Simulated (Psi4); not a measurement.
**Run report: TiClF3, single-point calculation**

- system: TiClF3, SMILES [F][Ti]([F])([F])[Cl]
- method: B3LYP/def2-TZVP, RKS (Psi4 1.11)

The geometry comes from this level: PBE0-D4/def2-TZVP.

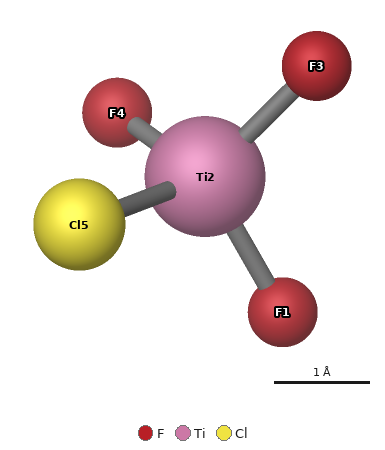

*The input geometry (ball-and-stick view, seen at a tilt; atoms are numbered from 1 in the order of the input). Sticks mark near contacts.*

Key numbers:

| quantity | value |
| --- | --- |
| outcome | converged |
| total energy | −1609.673348 hartree |
| basis functions | 175 |
| HOMO | −9.97 eV |
| LUMO | −3.68 eV |
| dipole moment | 0.26 D |
| hardware | 1 thread of Intel Xeon (Granite Rapids), 16 GiB of memory available, shared host |
| wall time | 5.4 s |
| peak memory | 0.75 GiB |

Input (calc.dat):
```
memory 1600 MB

molecule mol {
  F     -0.887500    -0.378900     1.468700
  Ti     0.010100    -0.096600     0.009600
  F      1.642900    -0.645200     0.227200
  F     -0.721900    -0.981300    -1.292600
  Cl     0.006200     2.028300    -0.454300
  units angstrom
  symmetry c1
}

set {
  basis def2-TZVP
  reference rks
  scf_type df
  guess sapgau
}

e, wfn = energy("b3lyp", return_wfn=True)
```

Launched with:
```bash
psi4 -n 1 calc.dat calc.out
```

What the program printed:
```
Psi4 1.11 release

   => Loading Basis Set <=

    Name: DEF2-TZVP
    Role: ORBITAL
    Keyword: BASIS

         ---------------------------------------------------------
                                   SCF
                              RKS Reference
                        1 Threads,   1525 MiB Core
         ---------------------------------------------------------

  ==> Geometry <==

    Molecular point group: c1
    Full point group: C1

    Geometry (in Angstrom), charge = 0, multiplicity = 1:

       Center              X                  Y                   Z               Mass
    ------------   -----------------  -----------------  -----------------  -----------------
         F           -0.897059777338    -0.580427775750     1.524191975703    18.998403162730
         TI           0.000540222662    -0.298127775750     0.065091975703    47.947941980000
         F            1.633340222662    -0.846727775750     0.282691975703    18.998403162730
         F           -0.731459777338    -1.182827775750    -1.237108024297    18.998403162730
         CL          -0.003359777338     1.826772224250    -0.398808024297    34.968852682000

  Running in c1 symmetry.

  Rotational constants: A =      0.11071  B =      0.06796  C =      0.06796 [cm^-1]
  Rotational constants: A =   3318.87930  B =   2037.38464  C =   2037.37306 [MHz]
  Nuclear repulsion =  393.180571636737227

  Charge       = 0
  Multiplicity = 1
  Electrons    = 66
  Nalpha       = 33
  Nbeta        = 33

  ==> Algorithm <==

  SCF Algorithm Type is DF.
  DIIS enabled.
  MOM disabled.
  Fractional occupation disabled.
  Guess Type is SAPGAU.
  Energy threshold   = 1.00e-06
  Density threshold  = 1.00e-06
  Integral threshold = 1.00e-12

  ==> Primary Basis <==

  Basis Set: DEF2-TZVP
    Blend: DEF2-TZVP
    Number of shells: 61
    Number of basis functions: 175
    Number of Cartesian functions: 202
    Spherical Harmonics?: true
    Max angular momentum: 3

  ==> DFT Potential <==

   => LibXC <=

    Version 7.1.2

   => Composite Functional: B3LYP <=

    B3LYP Hyb-GGA Exchange-Correlation Functional

    Deriv               =              1
    GGA                 =           TRUE
    Meta                =          FALSE

    Exchange Hybrid     =           TRUE
    MP2 Hybrid          =          FALSE

   => Exchange Functionals <=

    0.0800   Slater exchange
    0.7200         Becke 88

   => Exact (HF) Exchange <=

    0.2000               HF

   => Correlation Functionals <=

    0.1900   Vosko, Wilk & Nusair (VWN5_RPA)
    0.8100   Lee, Yang & Parr

   => LibXC Density Thresholds  <==

    XC_HYB_GGA_XC_B3LYP:  1.00E-15

   => Molecular Quadrature <=

    Radial Scheme          =       TREUTLER
    Pruning Scheme         =           NONE
    Nuclear Scheme         =       TREUTLER

    Blocking Scheme        =         OCTREE
    BS radius alpha        =              1
    Pruning alpha          =              1
    Radial Points          =             75
    Spherical Points       =            302
    Total Points           =         109371
    Total Blocks           =            912
    Max Points             =            256
    Max Functions          =            164
    Weights Tolerance      =       1.00E-15

   => Loading Basis Set <=

    Name: (DEF2-TZVP AUX)
    Role: JKFIT
    Keyword: DF_BASIS_SCF

   => Loading Basis Set <=

    Name: SAP_HELFEM_LARGE
    Role: ORBITAL
    Keyword: SAPGAU_BASIS

  ==> Integral Setup <==

  DFHelper Memory: AOs need 0.144 GiB; user supplied 0.758 GiB.
  SCF_SUBTYPE=INCORE selected. In-core MEM_DF algorithm will be used.
  Using in-core AOs.

  ==> MemDFJK: Density-Fitted J/K Matrices <==

    J tasked:                   Yes
    K tasked:                   Yes
    wK tasked:                   No
    Memory [MiB]:               776
    Algorithm:                 Core
    Schwarz Cutoff:           1E-12
    Mask sparsity (%):       6.9943
    Fitting Condition:        1E-10

   => Auxiliary Basis Set <=

  Basis Set: (DEF2-TZVP AUX)
    Blend: DEF2-UNIVERSAL-JKFIT
    Number of shells: 171
    Number of basis functions: 623
    Number of Cartesian functions: 811
    Spherical Harmonics?: true
    Max angular momentum: 6

  Cached 100.0% of DFT collocation blocks in 0.359 [GiB].

  Minimum eigenvalue in the overlap matrix is 5.4691178607E-03.
  Reciprocal condition number of the overlap matrix is 1.2383529333E-03.
    Using symmetric orthogonalization.

  ==> Pre-Iterations <==

   -------------------------------------------------------
    Irrep   Nso     Nmo     Nalpha   Nbeta   Ndocc  Nsocc
   -------------------------------------------------------
     A        175     175      33      33      33       0
   -------------------------------------------------------
    Total     175     175      33      33      33       0
   -------------------------------------------------------

  ==> Iterations <==

                           Total Energy        Delta E     RMS |[F,P]|

   @DF-RKS iter   1: -1609.16154202410667   -1.60916e+03   6.53446e-03 ADIIS/DIIS
   @DF-RKS iter   2: -1608.82108564185000    3.40456e-01   7.89166e-03 ADIIS/DIIS
   @DF-RKS iter   3: -1609.66556567418229   -8.44480e-01   8.74725e-04 ADIIS/DIIS
   @DF-RKS iter   4: -1609.64813733094820    1.74283e-02   1.57036e-03 ADIIS/DIIS
   @DF-RKS iter   5: -1609.67213906150755   -2.40017e-02   2.86377e-04 ADIIS/DIIS
   @DF-RKS iter   6: -1609.67327709501637   -1.13803e-03   7.26798e-05 DIIS
   @DF-RKS iter   7: -1609.67334664017517   -6.95452e-05   8.85311e-06 DIIS
   @DF-RKS iter   8: -1609.67334757597496   -9.35800e-07   2.60625e-06 DIIS
   @DF-RKS iter   9: -1609.67334766333533   -8.73604e-08   9.62417e-07 DIIS
  Energy and wave function converged.

  ==> Post-Iterations <==

   Electrons on quadrature grid:
      Ntotal   =   65.9999746217 ; deviation = -2.538e-05

    Orbital Energies [Eh]
    ---------------------

    Doubly Occupied:

       1A   -179.001242     2A   -101.546952     3A    -24.714895
       4A    -24.714890     5A    -24.714880     6A    -20.040294
       7A    -16.750984     8A    -16.750984     9A    -16.750488
      10A     -9.480969    11A     -7.237907    12A     -7.235933
      13A     -7.235933    14A     -2.504075    15A     -1.626586
      16A     -1.626583    17A     -1.614995    18A     -1.192922
      19A     -1.180897    20A     -1.180892    21A     -0.837348
      22A     -0.507678    23A     -0.507674    24A     -0.496067
      25A     -0.489064    26A     -0.489061    27A     -0.473662
      28A     -0.459734    29A     -0.459731    30A     -0.449786
      31A     -0.409412    32A     -0.366480    33A     -0.366479

    Virtual:

      34A     -0.135066    35A     -0.135064    36A     -0.108621
      37A     -0.085955    38A     -0.085955    39A     -0.017708
      40A      0.104510    41A      0.105394    42A      0.105399
      43A      0.121146    44A      0.121152    45A      0.136563
      46A      0.136576    47A      0.151278    48A      0.161105
      49A      0.310342    50A      0.310344    51A      0.326854
      52A      0.374547    53A      0.374553    54A      0.407232
      55A      0.468879    56A      0.468887    57A      0.501867
      58A      0.501878    59A      0.513728    60A      0.571164
      61A      0.596902    62A      0.596944    63A      0.608542
      64A      0.617762    65A      0.617766    66A      0.685384
      67A      0.685403    68A      0.719726    69A      0.769984
      70A      0.769990    71A      0.939999    72A      0.940011
      73A      0.950488    74A      1.045902    75A      1.162364
      76A      1.192149    77A      1.192169    78A      1.296309
      79A      1.331790    80A      1.331796    81A      1.364040
      82A      1.545019    83A      1.590248    84A      1.590260
      85A      1.708496    86A      1.708544    87A      1.727517
      88A      1.773854    89A      1.773862    90A      1.829885
      91A      1.829889    92A      1.853042    93A      1.853046
      94A      1.853072    95A      1.891652    96A      1.897926
      97A      1.948883    98A      1.948885    99A      2.026346
     100A      2.031887   101A      2.031915   102A      2.048641
     103A      2.050752   104A      2.107283   105A      2.107290
     106A      2.234929   107A      2.234933   108A      2.251953
     109A      2.311662   110A      2.311674   111A      2.321064
     112A      2.411515   113A      2.411524   114A      2.428422
     115A      2.440674   116A      2.440687   117A      2.726330
     118A      2.726345   119A      2.744311   120A      3.068625
     121A      3.221628   122A      3.240314   123A      3.240384
     124A      3.270709   125A      3.270789   126A      3.292837
     127A      3.659335   128A      3.737588   129A      3.737696
     130A      4.120973   131A      4.267233   132A      4.267290
     133A      6.798689   134A      6.803784   135A      6.803875
     136A      6.817569   137A      6.817834   138A      6.820009
     139A      6.820130   140A      6.820237   141A      6.820843
     142A      6.821118   143A      6.821246   144A      6.823282
     145A      6.853911   146A      6.854131   147A      6.864007
     148A      6.900969   149A      6.901081   150A      6.925216
     151A      6.996796   152A      6.997340   153A      7.004929
     154A      8.194242   155A      8.206561   156A      8.206634
     157A      8.244192   158A      8.244612   159A      8.269170
     160A      8.383856   161A      8.387538   162A      8.387585
     163A      8.389966   164A      8.471938   165A      8.472140
     166A      8.697373   167A      8.832305   168A      8.832488
     169A     10.684220   170A     10.684222   171A     10.847158
     172A     24.959400   173A     56.818195   174A     56.867217
     175A     56.867282

    Final Occupation by Irrep:
              A
    DOCC [    33 ]
    NA   [    33 ]
    NB   [    33 ]

  @DF-RKS Final Energy: -1609.67334766333533

   => Energetics <=

    Nuclear Repulsion Energy =            393.1805716367372270
    One-Electron Energy =               -3000.4880627553125123
    Two-Electron Energy =                1079.7105133924742404
    DFT Exchange-Correlation Energy =     -82.0763699372342899
    Empirical Dispersion Energy =           0.0000000000000000
    VV10 Nonlocal Energy =                  0.0000000000000000
    Total Energy =                      -1609.6733476633353348

Computation Completed

Properties will be evaluated at   0.000000,   0.000000,   0.000000 [a0]

Properties computed using the SCF density matrix

 Multipole Moments:

 ------------------------------------------------------------------------------------
     Multipole            Electronic (a.u.)      Nuclear  (a.u.)        Total (a.u.)
 ------------------------------------------------------------------------------------

 L = 1.  Multiply by 2.5417464519 to convert [e a0] to [Debye]
 Dipole X            :          0.0032337           -0.0034871           -0.0002534
 Dipole Y            :         -1.8001763            1.9019466            0.1017703
 Dipole Z            :          0.3929547           -0.4152288           -0.0222741
 Magnitude           :                                                    0.1041796

 ------------------------------------------------------------------------------------

	total time  =          4 seconds =       0.07 minutes

    Psi4 run time: 0:00:04.57
```

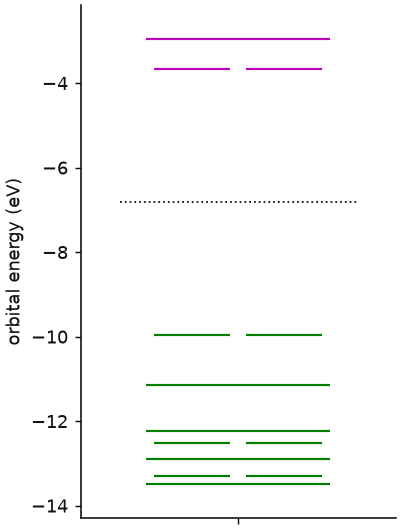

*Orbital energies near the frontier; the dotted line parts filled from empty levels, and levels within 0.02 eV of each other stand side by side.*

Highest filled −9.97 eV, lowest empty −3.68 eV, 6.29 eV apart.
